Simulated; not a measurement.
```
Y Bi Cl
1.0
    10.86951    0.00000    0.00000
    -5.43476    9.41327    0.00000
     0.00000    0.00000    7.17576
Y Bi Cl
3 3 18
Direct
  0.00000 0.00000 0.00000
  0.66667 0.33333 0.33333
  0.33333 0.66667 0.66667
  0.33333 0.66667 0.16667
  0.00000 0.00000 0.50000
  0.66667 0.33333 0.83333
  0.18387 0.18728 0.24130
  0.85054 0.52061 0.57463
  0.51721 0.85395 0.90796
  0.00341 0.81613 0.24130
  0.67007 0.14946 0.57463
  0.33674 0.48279 0.90796
  0.85395 0.33674 0.09204
  0.52061 0.67007 0.42537
  0.18728 0.00341 0.75870
  0.66326 0.51721 0.09204
  0.32993 0.85054 0.42537
  0.99659 0.18387 0.75870
  0.48279 0.14605 0.09204
  0.14946 0.47939 0.42537
  0.81613 0.81272 0.75870
  0.81272 0.99659 0.24130
  0.47939 0.32993 0.57463
  0.14605 0.66326 0.90796
```

Space group R-3; a cell that goes back to a database of computed crystals (as listed there, or changed since), not necessarily the ambient phase; started from the KCrF6-148 prototype, which need not be the ambient phase.

Level of theory: DFT, r2SCAN+rVV10, plane waves, PAW.

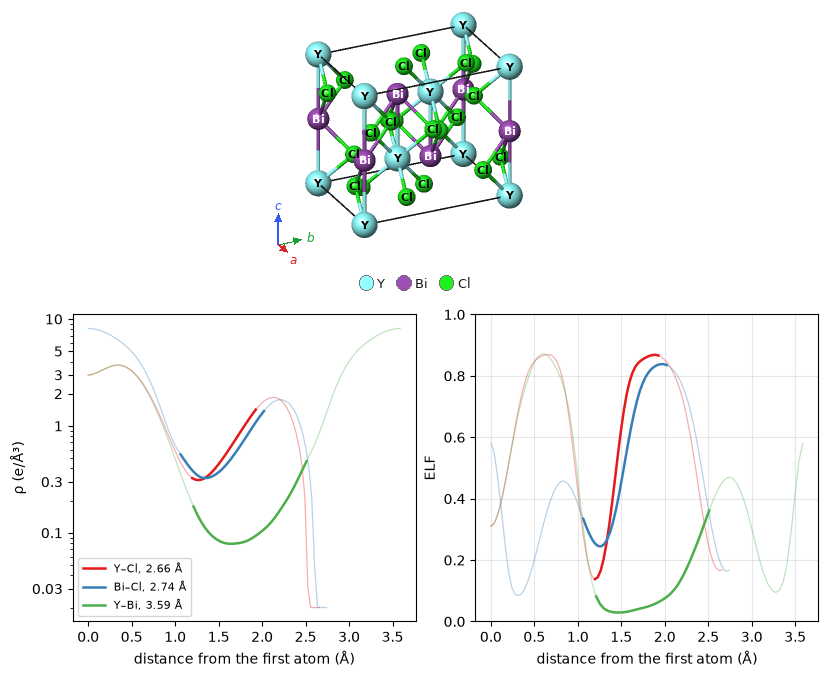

YBiCl6. Valence pseudo-density and ELF along straight lines between neighbouring atoms. Thin, pale parts lie inside the atomic spheres. The structure is drawn too.

In a PAW calculation such maps are meaningful between the atoms, not at the nuclei.

Question: Compare the contacts.

Answer: Y–Cl (2.66 Å): ρ is about 0.32 e/Å³ halfway; the ELF peaks at about 0.85 in the valence shell of Cl, 0.8 Å from its nucleus, and is about 0.25 at the midpoint; a largely ionic contact.
Bi–Cl (2.74 Å): the density is about 0.33 e/Å³ at the midpoint; the ELF peaks at about 0.85 in the valence shell of Cl, 0.8 Å from its nucleus, and drops to about 0.25 between the two atoms.
Y–Bi (3.59 Å): ρ is about 0.08 e/Å³ halfway; the ELF is about 0.05 at the midpoint; no shared electron pair shows on this line.

Timing: the r2SCAN+rVV10 single point behind this (8 atoms in its input) took 28 s of wall time on 4 threads of Arm Neoverse V1, with a peak memory of 1.7 GiB. The command was `dft run input.yaml --threads 4 --pin off --max-ram 4608MiB --backend cpu --events-out ev --progress --plain --runs-dir out`. The host was shared, and the program was a development build.
